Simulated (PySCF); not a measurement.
**C3H2F4 (2,3,3,3-tetrafluoropropene): levels of theory compared**

We compute a comparison of 4 runs (SVWN5/6-31G, PBE0/def2-SVP, B3LYP/6-31G*, PBE/6-311+G**) of C3H2F4 (2,3,3,3-tetrafluoropropene). The job is set up through a Python script.

The results are computed with PySCF 2.14.0.

## 1. The molecule

C3H2F4 has 9 atoms, charge 0, and is taken as a singlet. As SMILES, `C=C(F)C(F)(F)F`. The shape is that of a PBE0-D4/def2-TZVP optimisation.

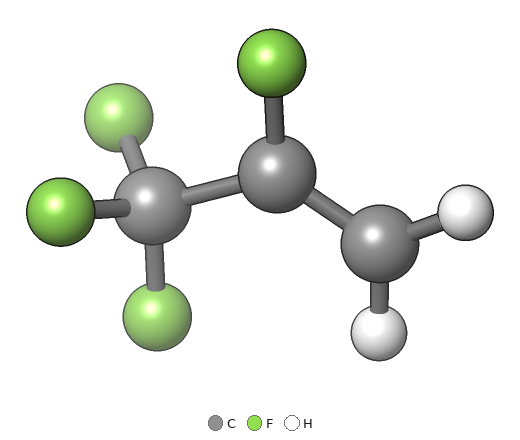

The structure, seen from a chosen angle (carbon grey, fluorine green, hydrogen white).

## 2. Energy and gradient at SVWN5/6-31G (run 1)

Input file start.xyz:

```xyz
9

C      0.141300    -0.942200     1.073600
C     -0.034700    -0.525700    -0.161700
F     -0.225800    -1.353100    -1.186000
C     -0.050500     0.909300    -0.615200
F     -1.218900     1.216800    -1.184200
F      0.143300     1.739700     0.407600
F      0.905600     1.134000    -1.519800
H      0.136100    -1.999400     1.302000
H      0.292200    -0.225700     1.866800
```

Input file input.py:

```python
# C=C(F)C(F)(F)F
from pyscf import gto, dft

molecule = gto.M(
    atom='start.xyz',
    verbose=4,
    spin=0,
    max_memory=1860,
    basis='6-31g',
)

calc0 = dft.RKS(molecule, xc='svwn')
calc0.grids.level = 5
calc0.conv_tol = 1e-10
calc0.kernel()
if not calc0.converged:
    calc0 = calc0.newton().run(calc0.mo_coeff, calc0.mo_occ)

e_final = calc0.e_tot
print('Final energy', e_final)
grad = calc0.nuc_grad_method().kernel()
dip = calc0.dip_moment()
pop, q = calc0.mulliken_pop()
```

On the command line:

```bash
$ OMP_NUM_THREADS=1 python input.py
```

What it wrote:

```text
PySCF version 2.14.0

[... 83 lines left out ...]
converged SCF energy = -511.164235674743
Final energy -511.1642356747428
[... 12 lines left out ...]
Dipole moment(X, Y, Z, Debye):  0.25576, -1.06174,  1.89935
[... 77 lines left out ...]
charge of    8H =      0.19902
```

Wall time 36 s (1 thread of Intel Xeon at 2.50GHz (Skylake/Cascade Lake), shared host); peak memory 0.39 GiB.

## 3. Energy and gradient at PBE0/def2-SVP (run 2)

Input file run.py:

```python
import pyscf.grad
from pyscf import gto, dft

molecule = gto.Mole()
molecule.atom = [
    ('C', (0.141300, -0.942200, 1.073600)),
    ('C', (-0.034700, -0.525700, -0.161700)),
    ('F', (-0.225800, -1.353100, -1.186000)),
    ('C', (-0.050500, 0.909300, -0.615200)),
    ('F', (-1.218900, 1.216800, -1.184200)),
    ('F', (0.143300, 1.739700, 0.407600)),
    ('F', (0.905600, 1.134000, -1.519800)),
    ('H', (0.136100, -1.999400, 1.302000)),
    ('H', (0.292200, -0.225700, 1.866800)),
]
molecule.max_memory = 1860
molecule.verbose = 4
molecule.basis = 'def2-svp'
molecule.build()

mf = dft.RKS(molecule, xc='pbe0')
mf.conv_tol = 1e-10
mf.grids.level = 5
mf.kernel()
if not mf.converged:
    mf = mf.newton().run(mf.mo_coeff, mf.mo_occ)

energy = mf.e_tot
print('Final energy', energy)
grad = mf.Gradients().kernel()
mf.analyze()
```

On the command line:

```bash
$ OMP_NUM_THREADS=1 python run.py
```

What it wrote:

```text
PySCF version 2.14.0

[... 94 lines left out ...]
Nuclear Repulsion Energy =             334.196036467483964
[... 15 lines left out ...]
MO #10  energy= -1.25560583719573  occ= 2
[... 13 lines left out ...]
MO #24  energy= -0.456091317132517 occ= 2
[... 13 lines left out ...]
MO #38  energy= 0.370055099236728  occ= 0
[... 13 lines left out ...]
MO #52  energy= 1.07769525826767   occ= 0
[... 13 lines left out ...]
MO #66  energy= 1.53297288491247   occ= 0
[... 13 lines left out ...]
MO #80  energy= 2.09722629074453   occ= 0
[... 13 lines left out ...]
MO #94  energy= 3.06279020326653   occ= 0
[... 13 lines left out ...]
MO #108 energy= 3.88408634166574   occ= 0
[... 120 lines left out ...]
Dipole moment(X, Y, Z, Debye):  0.23880, -0.91917,  1.75450
```

Wall time 71 s (1 thread of Intel Xeon at 2.50GHz (Skylake/Cascade Lake), shared host); peak memory 1.1 GiB.

Run 3 isn't shown in full; the table further down has it.

## 4. Energy and forces at PBE/6-311+G(d,p) (run 4)

Input file input.xyz:

```xyz
9
C3H2F4
C      0.141300    -0.942200     1.073600
C     -0.034700    -0.525700    -0.161700
F     -0.225800    -1.353100    -1.186000
C     -0.050500     0.909300    -0.615200
F     -1.218900     1.216800    -1.184200
F      0.143300     1.739700     0.407600
F      0.905600     1.134000    -1.519800
H      0.136100    -1.999400     1.302000
H      0.292200    -0.225700     1.866800
```

Input file run.py:

```python
from pyscf import gto, dft

mol = gto.M(
    atom='input.xyz',
    basis='6-311+g**',
    verbose=3,
    spin=0,
    max_memory=1860,
)

calc0 = dft.RKS(mol, xc='pbe')
calc0.grids.level = 5
calc0.conv_tol = 1e-10
calc0.kernel()
if not calc0.converged:
    calc0 = calc0.newton().run(calc0.mo_coeff, calc0.mo_occ)

e_final = calc0.e_tot
print('Final energy', e_final)
grad = calc0.nuc_grad_method().kernel()
calc0.analyze()
```

On the command line:

```bash
$ OMP_NUM_THREADS=1 python run.py
```

What it wrote:

```text
converged SCF energy = -514.513404701281
[... 15 lines left out ...]
MO #6   energy= -10.0021955947364  occ= 2
[... 19 lines left out ...]
MO #26  energy= -0.366562097613623 occ= 2
[... 19 lines left out ...]
MO #46  energy= 0.168165694458983  occ= 0
[... 19 lines left out ...]
MO #66  energy= 0.455279168834999  occ= 0
[... 19 lines left out ...]
MO #86  energy= 1.29577896094854   occ= 0
[... 19 lines left out ...]
MO #106 energy= 1.82802407829646   occ= 0
[... 19 lines left out ...]
MO #126 energy= 3.58207367193721   occ= 0
[... 19 lines left out ...]
MO #146 energy= 4.78153553076302   occ= 0
[... 19 lines left out ...]
MO #166 energy= 66.3576703596278   occ= 0
[... 10 lines left out ...]
Dipole moment(X, Y, Z, Debye):  0.24945, -1.03507,  1.85220
```

Wall time 3.4 min (1 thread of Intel Xeon at 2.50GHz (Skylake/Cascade Lake), shared host); peak memory 2.1 GiB.

## 5. The series

```
run                               level  Cartesian functions  energy (Eh)  dipole moment (D)  HOMO energy (eV)  LUMO energy (eV)  wall time
  1                         SVWN5/6-31G                   no  -511.164236               2.19             -7.24             -1.72       36 s
  2                       PBE0/def2-SVP                   no  -513.968474               2.00             -8.46             -0.52       71 s
  3  B3LYP/6-31G* (Cartesian functions)                  yes  -514.853404               1.80             -7.86             -0.35    2.1 min
  4                       PBE/6-311+G**                   no  -514.513405               2.14             -7.35             -1.90    3.4 min
```

## 6. Results

| quantity | value |
| --- | --- |
| run 4: total energy | -514.51340 Eh |
| run 4: dipole moment | 2.14 D |
| run 4: HOMO energy | -7.35 eV |
| run 4: LUMO energy | -1.90 eV |
| run 4: HOMO–LUMO gap | 5.45 eV |
| run 4: largest force on an atom | 1.153 eV/Å |

What this shows: The dipole moment (its size) runs from 1.80 D (B3LYP/6-31G*) to 2.19 D (SVWN5/6-31G). The two ends differ in method and basis. The HOMO–LUMO gap runs from 5.45 eV (PBE/6-311+G**) to 7.94 eV (PBE0/def2-SVP). Totals of different functionals can't be ranked against each other. All runs together took 7.2 min, the longest 3.4 min.
